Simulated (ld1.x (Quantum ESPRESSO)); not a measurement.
# A PAW potential for V, from input to tests

Task: generate the file, and judge it by its errors in other configurations, its logarithmic derivatives, its ghosts and its cutoff.

The numbers are computed with ld1.x (Quantum ESPRESSO) 7.5 (PBE, scalar-relativistic, spin-unpolarised reference atom).

## 1. Settings

The settings as typed:

| Property | Result |
| --- | --- |
| element | vanadium (V, Z = 23) |
| type | PAW |
| frozen core | [Ne] |
| valence charge | 13 |
| reference configuration | 3s2 3p6 3d3 4s2 4p0 |
| partial waves | 3s (bound): rcut 1.25, rcutus 1.55 bohr; 4s (bound): rcut 1.25, rcutus 1.55 bohr; 3p (bound): rcut 1.50, rcutus 2.00 bohr; 4p (bound, empty): rcut 1.50, rcutus 2.00 bohr; 3d (bound): rcut 1.55, rcutus 1.80 bohr; 3d channel at -0.05 Ry: rcut 1.55, rcutus 1.80 bohr; 4f channel at 0.4 Ry: rcut 2.00, rcutus 2.35 bohr; 4f channel at 2.45 Ry: rcut 2.00, rcutus 2.35 bohr |
| local potential | all-electron potential smoothed inside 1.25 bohr (lloc = -1) |
| core correction | not asked for |
| augmentation charge | PSQ, radius 1.15 bohr |

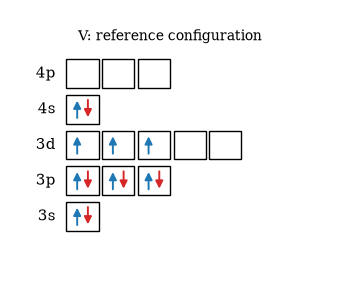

The outer shells as boxes. The arrows follow Hund's rule for the drawing; the calculation itself is spin-unpolarised.

An earlier all-electron run gives the scale for the radii.

All-electron outer shells of the reference configuration (PBE, scalar-relativistic, ld1.x):

```tsv
shell	level (eV)	outermost node (bohr)	outermost maximum (bohr)
2s	-602.64	0.09	0.26
2p	-503.16	–	0.21
3s	-70.24	0.38	0.82
3p	-44.04	0.35	0.84
3d	-5.16	–	0.90
4s	-4.70	1.17	2.76
4p	-1.44	1.30	3.63
```

## 2. Generating the potential

File V.in:

```
 &input
   title='V', zed=23., rel=1, dft='PBE', iswitch=3,
   config='[Ar] 3d3 4s2 4p0 4f-2',
   nld=4, rlderiv=2.55, eminld=-7.0, emaxld=5.0, deld=0.02
 /
 &inputp
   pseudotype=3, lpaw=.true., tm=.true., lloc=-1, rcloc=1.25,
   nlcc=.false.,
   which_augfun='PSQ', rmatch_augfun=1.15,
   file_pseudopw='V.UPF', file_wfcaegen='ae.wfc', file_wfcncgen='nc.wfc', file_beta='beta', file_chi='chi', file_wfcusgen='us.wfc'
 /
8
3S  1  0   2.00   0.00  1.25  1.55  0.0
4S  2  0   2.00   0.00  1.25  1.55  0.0
3P  2  1   6.00   0.00  1.50  2.00  0.0
4P  3  1   0.00   0.00  1.50  2.00  0.0
3D  3  2   3.00   0.00  1.55  1.80  0.0
3D  3  2   0.00  -0.05  1.55  1.80  0.0
4F  4  3  -2.00   0.40  2.00  2.35  0.0
4F  4  3  -2.00   2.45  2.00  2.35  0.0
 &test
   configts(1)='3s2 3p6 3d3 4s2 4p0'
 /
```

On the command line:

```console
ld1.x < V.in > V.out
```

The output, V.out (without the banner and most projector matrices):

```text
     Program LD1 v.7.5
     --------------------------- All-electron run ----------------------------

     V
     scalar relativistic calculation

     atomic number is 23.00
     dft =PBE   lsd =0 sic =0 latt =0  beta=0.20 tr2=1.0E-14
     Exchange-correlation= PBE
                           (   1   4   3   4   0   0   0)
     mesh =1181 r(mesh) = 100.93793 a.u. xmin = -7.00 dx = 0.01250
     1 Ry =  13.60569312 eV, c = 137.03599908

     n l     nl                  e(Ry)          e(Ha)          e(eV)
     1 0     1S 1( 2.00)      -394.2962      -197.1481     -5364.6728
     2 0     2S 1( 2.00)       -44.2933       -22.1466      -602.6404
     2 1     2P 1( 6.00)       -36.9815       -18.4907      -503.1587
     3 0     3S 1( 2.00)        -5.1622        -2.5811       -70.2352
     3 1     3P 1( 6.00)        -3.2370        -1.6185       -44.0412
     3 2     3D 1( 3.00)        -0.3796        -0.1898        -5.1645
     4 0     4S 1( 2.00)        -0.3456        -0.1728        -4.7020
     4 1     4P 1( 0.00)        -0.1061        -0.0531        -1.4439

     final scf error:  5.2E-15 reached in  29 iterations

     Etot =   -1898.012815 Ry,    -949.006408 Ha,  -25823.779905 eV

     Ekin =    1915.596250 Ry,     957.798125 Ha,   26063.014723 eV
     Encl =   -4517.437358 Ry,   -2258.718679 Ha,  -61462.866401 eV
     Eh   =     794.052679 Ry,     397.026339 Ha,   10803.637071 eV
     Exc  =     -90.224385 Ry,     -45.112193 Ha,   -1227.565299 eV

     normalization and overlap integrals

     s(1S/1S) =  1.000000  <r> =   0.0664  <r2> =    0.0059  r(max) =   0.0435
     s(2S/2S) =  1.000000  <r> =   0.3082  <r2> =    0.1123  r(max) =   0.2565
     s(2P/2P) =  1.000000  <r> =   0.2741  <r2> =    0.0926  r(max) =   0.2074
     s(3S/3S) =  1.000000  <r> =   0.9484  <r2> =    1.0380  r(max) =   0.8204
     s(3P/3P) =  1.000000  <r> =   1.0166  <r2> =    1.2187  r(max) =   0.8411
     s(3D/3D) =  1.000000  <r> =   1.4490  <r2> =    2.8547  r(max) =   0.8954
     s(4S/4S) =  1.000000  <r> =   3.3503  <r2> =   12.9900  r(max) =   2.7580
     s(4P/4P) =  1.000000  <r> =   4.7239  <r2> =   26.4989  r(max) =   3.6310

     ------------------------ End of All-electron run ------------------------

     --------------------- Generating PAW atomic setup --------------------

      Generating local potential from pseudized AE potential:
      Matching radius rcloc =   1.2500

      Local pseudo, rcloc= 1.239 Estimated cut-off energy=    16.09 Ry

      Computing core charge for PAW:

       r > 0.48 : true rho core
       r < 0.48 : rho core = a sin(br)/r    a=  28.42  b=   5.54

      Integrated core pseudo-charge :   3.26
      Wfc-us  3S rcutus= 1.552  Estimated cut-off energy=    22.42 Ry
      Wfc-us  4S rcutus= 1.552  Estimated cut-off energy=    45.67 Ry
      Wfc-us  3P rcutus= 1.993  Estimated cut-off energy=    21.80 Ry
      Wfc-us  4P rcutus= 1.993  Estimated cut-off energy=    41.40 Ry
      Wfc-us  3D rcutus= 1.803  Estimated cut-off energy=    35.51 Ry
      Wfc-us  3D rcutus= 1.803  Estimated cut-off energy=    38.03 Ry
      Wfc-us  4F rcutus= 2.374  Estimated cut-off energy=    24.84 Ry
      Wfc-us  4F rcutus= 2.374  Estimated cut-off energy=    26.99 Ry

     Required augmentation: PSQ   radius:    1.150000

     Q pseudized with Bessel functions
     Expected ecutrho=     386.7839 due to l1=  3   l2=  3

     Estimated PAW energy = -213.416551 Ryd

     The PAW screened D coefficients
     6.71813     3.37070     0.00000     0.00000     0.00000     0.00000
     0.00000     0.00000
     3.37070     1.35493     0.00000     0.00000     0.00000     0.00000
     0.00000     0.00000
     0.00000     0.00000    -1.89538     0.70748     0.00000     0.00000
     0.00000     0.00000
     0.00000     0.00000     0.70748     0.31406     0.00000     0.00000
     0.00000     0.00000
     0.00000     0.00000     0.00000     0.00000    -0.69807    -0.39374
     0.00000     0.00000
     0.00000     0.00000     0.00000     0.00000    -0.39374    -0.21852
     0.00000     0.00000
     0.00000     0.00000     0.00000     0.00000     0.00000     0.00000
    -0.00279    -0.00439
     0.00000     0.00000     0.00000     0.00000     0.00000     0.00000
    -0.00439     0.01014

     The PAW descreened D coefficients (US)
     1.47582    -0.17784     0.00000     0.00000     0.00000     0.00000
     0.00000     0.00000
    -0.17784    -0.25937     0.00000     0.00000     0.00000     0.00000
     0.00000     0.00000
     0.00000     0.00000     4.09533    -0.07017     0.00000     0.00000
     0.00000     0.00000
     0.00000     0.00000    -0.07017    -1.43441     0.00000     0.00000
     0.00000     0.00000
     0.00000     0.00000     0.00000     0.00000     3.61237     2.32173
     0.00000     0.00000
     0.00000     0.00000     0.00000     0.00000     2.32173     1.49170
     0.00000     0.00000
     0.00000     0.00000     0.00000     0.00000     0.00000     0.00000
     0.00204     0.01667
     0.00000     0.00000     0.00000     0.00000     0.00000     0.00000
     0.01667     0.06370

     ------------------- End of pseudopotential generation -------------------

     [... the all-electron block is printed once more ...]


     Computing logarithmic derivative in   2.54282
     Computing logarithmic derivative in   2.54282
     Computing the partial wave expansion
     R is outside the sphere for l=    0 j= 0.00
     R is outside the sphere for l=    0 j= 0.00
     R is outside the sphere for l=    1 j= 0.00
     R is outside the sphere for l=    1 j= 0.00
     R is outside the sphere for l=    2 j= 0.00
     R is outside the sphere for l=    2 j= 0.00
     R is outside the sphere for l=    3 j= 0.00
     R is outside the sphere for l=    3 j= 0.00

     ---------------------- Testing the pseudopotential ----------------------

     V
     scalar relativistic calculation

     atomic number is 23.00   valence charge is 13.00
     dft = SLA  PW   PBX  PBC   lsd =0 sic =0 latt =0  beta=0.20 tr2=1.0E-14
     mesh =1181 r(mesh) = 100.93793 xmin = -7.00 dx = 0.01250

     n l     nl             e AE (Ry)        e PS (Ry)    De AE-PS (Ry)
     1 0     3S   1( 2.00)       -5.16220       -5.16215       -0.00004
     2 1     3P   1( 6.00)       -3.23697       -3.23693       -0.00004
     3 2     3D   1( 3.00)       -0.37958       -0.37956       -0.00002
     2 0     4S   1( 2.00)       -0.34559       -0.34558       -0.00000
     3 1     4P   1( 0.00)       -0.10613       -0.10612       -0.00000

     eps = 6.3E-15  iter = 12

     Etot =   -1898.012815 Ry,    -949.006408 Ha,  -25823.779905 eV
     Etotps =  -213.416539 Ry,    -106.708269 Ha,   -2903.679933 eV

     Ekin =     166.296965 Ry,      83.148482 Ha,    2262.585468 eV
     Encl =    -405.946021 Ry,    -202.973011 Ha,   -5523.176989 eV
     Ehrt =     116.457014 Ry,      58.228507 Ha,    1584.478391 eV
     Ecxc =     -90.224496 Ry,     -45.112248 Ha,   -1227.566803 eV

     ---------------------- End of pseudopotential test ----------------------
```

Wall time 2.4 s (1 thread of Neoverse-V1, shared host). (Generation and the later configuration tests together.)

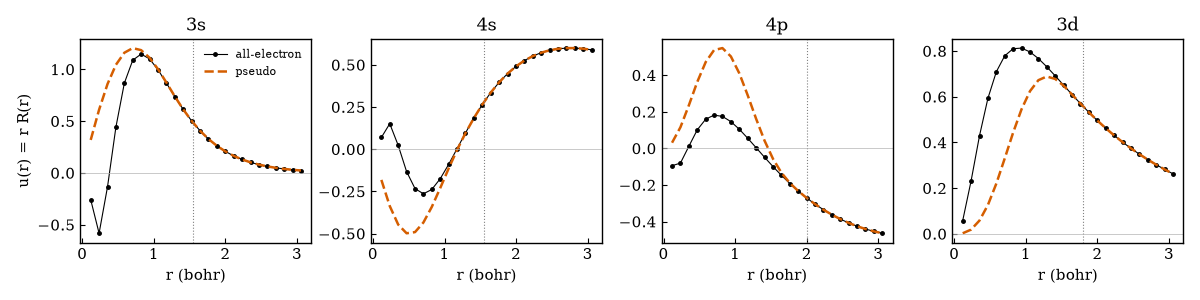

Bound waves of the atom and their pseudo partners (3s, 4s, 4p, 3d), with the matching radii dotted. The curves join 26 sampled radii, too few to resolve the innermost nodes.

## 3. Transferability test

File V.test.in:

```
 &input
   title='V', zed=23., rel=1, dft='PBE', iswitch=2,
   config='[Ar] 3d3 4s2 4p0 4f-2'
 /
 &test
   file_pseudo='V.UPF', nconf=8,
   configts(1)='3s2 3p6 3d3 4s2 4p0',
   configts(2)='3s2 3p6 3d3 4s1 4p0',
   configts(3)='3s2 3p6 3d3 4s0 4p0',
   configts(4)='3s2 3p6 3d2 4s0 4p0',
   configts(5)='3s2 3p6 3d2 4s2 4p0',
   configts(6)='3s2 3p6 3d4 4s0 4p0',
   configts(7)='3s2 3p5 3d3 4s2 4p0',
   configts(8)='3s2 3p6 3d3 4s1.5 4p0'
 /
```

On the command line:

```console
ld1.x < V.test.in > V.test.out
```

V.test.out, the pseudopotential blocks, each with the warnings that came before it:

```text
     ---------------------- Testing the pseudopotential ----------------------

     V
     scalar relativistic calculation

     atomic number is 23.00   valence charge is 13.00
     dft =SLA  PW   PBX  PBC   lsd =0 sic =0 latt =0  beta=0.20 tr2=1.0E-14
     mesh =1181 r(mesh) = 100.93793 xmin = -7.00 dx = 0.01250

     n l     nl             e AE (Ry)        e PS (Ry)    De AE-PS (Ry)
     1 0     3S   1( 2.00)       -5.16220       -5.16215       -0.00004
     2 1     3P   1( 6.00)       -3.23697       -3.23693       -0.00004
     3 2     3D   1( 3.00)       -0.37958       -0.37956       -0.00002
     2 0     4S   1( 2.00)       -0.34559       -0.34558       -0.00000
     3 1     4P   1( 0.00)       -0.10613       -0.10612       -0.00000

     eps = 6.2E-15  iter = 12

     Etot =   -1898.012815 Ry,    -949.006408 Ha,  -25823.779905 eV
     Etotps =  -213.416539 Ry,    -106.708269 Ha,   -2903.679933 eV

     Ekin =     166.296965 Ry,      83.148482 Ha,    2262.585468 eV
     Encl =    -405.946021 Ry,    -202.973011 Ha,   -5523.176989 eV
     Ehrt =     116.457014 Ry,      58.228507 Ha,    1584.478391 eV
     Ecxc =     -90.224496 Ry,     -45.112248 Ha,   -1227.566803 eV

     ---------------------- End of pseudopotential test ----------------------

     ---------------------- Testing the pseudopotential ----------------------

     V
     [...]
     n l     nl             e AE (Ry)        e PS (Ry)    De AE-PS (Ry)
     1 0     3S   1( 2.00)       -5.72074       -5.71675       -0.00399
     2 1     3P   1( 6.00)       -3.79624       -3.79255       -0.00369
     3 2     3D   1( 3.00)       -0.92848       -0.92609       -0.00239
     2 0     4S   1( 1.00)       -0.80115       -0.80131        0.00016
     3 1     4P   1( 0.00)       -0.50232       -0.50297        0.00064

     eps = 8.7E-15  iter = 29

     Etot =   -1897.444328 Ry,    -948.722164 Ha,  -25816.045246 eV
     Etotps =  -212.847915 Ry,    -106.423957 Ha,   -2895.943407 eV
     dEtot_ae =       0.568487 Ry
     dEtot_ps =       0.568624 Ry,   Delta E=      -0.000137 Ry

     [...]
     ---------------------- End of pseudopotential test ----------------------

     Warning: convergence not achieved
     ---------------------- Testing the pseudopotential ----------------------

     V
     [...]
     n l     nl             e AE (Ry)        e PS (Ry)    De AE-PS (Ry)
     1 0     3S   1( 2.00)       -6.37798       -6.37071       -0.00727  !
     2 1     3P   1( 6.00)       -4.45281       -4.44598       -0.00683  !
     3 2     3D   1( 3.00)       -1.56677       -1.56201       -0.00476
     2 0     4S   1( 0.00)       -1.30829       -1.30831        0.00002
     3 1     4P   1( 0.00)       -0.95286       -0.95708        0.00422

     eps = 1.4E+02  iter =201

     Etot =   -1896.393595 Ry,    -948.196797 Ha,  -25801.749288 eV
     Etotps =  -211.796982 Ry,    -105.898491 Ha,   -2881.644737 eV
     dEtot_ae =       1.619221 Ry
     dEtot_ps =       1.619557 Ry,   Delta E=      -0.000337 Ry

     [...]
     ---------------------- End of pseudopotential test ----------------------
```

6 tests gave no usable energy difference (3s2 3p6 3d3 4s0 4p0; 3s2 3p6 3d2 4s0 4p0; 3s2 3p6 3d2 4s2 4p0; 3s2 3p6 3d4 4s0 4p0; others); the test run stopped with "negative rho".

Energies count from the reference configuration 3s2 3p6 3d3 4s2 4p0; the error is all-electron less pseudo.

```csv
valence configuration,charge,ΔE all-electron (eV),error AE − PS (meV)
3s2 3p6 3d3 4s1 4p0,+1,7.735,-1.9
```

## 4. Does it scatter like the atom?

Taken from the files of the generation run. The phase is arctan(r·u′/u) with u = r·R, unwrapped, with energies in Ry. A pole is an energy at which the radial function vanishes at the test radius. The pseudo phase is shifted by a multiple of π to meet the all-electron one at the reference energy. Levels narrower than the energy grid can be missing from the poles. Left out: p, where the overlap operator is not positive , so their phases aren't trusted. The last column is the largest difference on the grid between −1 and +1 Ry.

| channel | radius (bohr) | reference (Ry) | poles AE | poles PS | window around the reference with phases within 0.05 rad (Ry) | largest difference near zero (rad) |
| --- | --- | --- | --- | --- | --- | --- |
| s | 2.54 | -0.35 | -5.14, 2.39 | -5.14, 2.39 | the whole range | 0.000 |
| d | 2.54 | -0.38 | -0.12, 4.83 | -0.12, 4.84 | the whole range | 0.000 |
| f | 2.54 | 0.40 | 4.70 | 3.73 | below 3.6 | 0.000 |

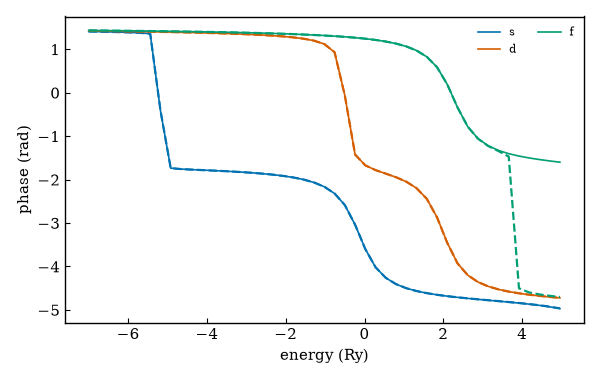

Phases by channel: all-electron solid, pseudo dashed.

## 5. Plane-wave convergence, by spherical Bessel functions

A separate test, outside the generator: the pseudo-atom's Hamiltonian at the reference potential is diagonalised in spherical Bessel functions j_l(qr) that vanish at 20 bohr, with q² up to the cutoff.

No cutoffs are read. The overlap operator is not positive in p (lowest eigenvalue -2.181), so the test is not defined there. The ghost test is not conclusive.

## 6. Outcome

| quantity | value |
| --- | --- |
| cutoffs | not determined |
| bound ghosts | not determined |
| largest test error (AE − PS) | -1.9 meV, for 3s2 3p6 3d3 4s1 4p0 (6 tests unsolved) |
| largest phase difference near zero energy, channels read | 0.000 rad |
| lowest eigenvalue of the overlap (Bessel basis) | -2.181 (p) |
| density cutoff estimated by the generator | 387 Ry |

In words: The overlap operator is not positive definite in p, so a plane-wave run would break down once the basis is large enough. By total energies transferability is very good where solved: the largest error is 1.9 meV on 7.7 eV, for 3s2 3p6 3d3 4s1 4p0. The test run broke off, so later configurations gave nothing; the verdict rests on few tests. No cutoffs are read. Ghosts could not be judged. Near zero energy the phases of the channels with partial waves that could be evaluated agree within 0.001 rad.
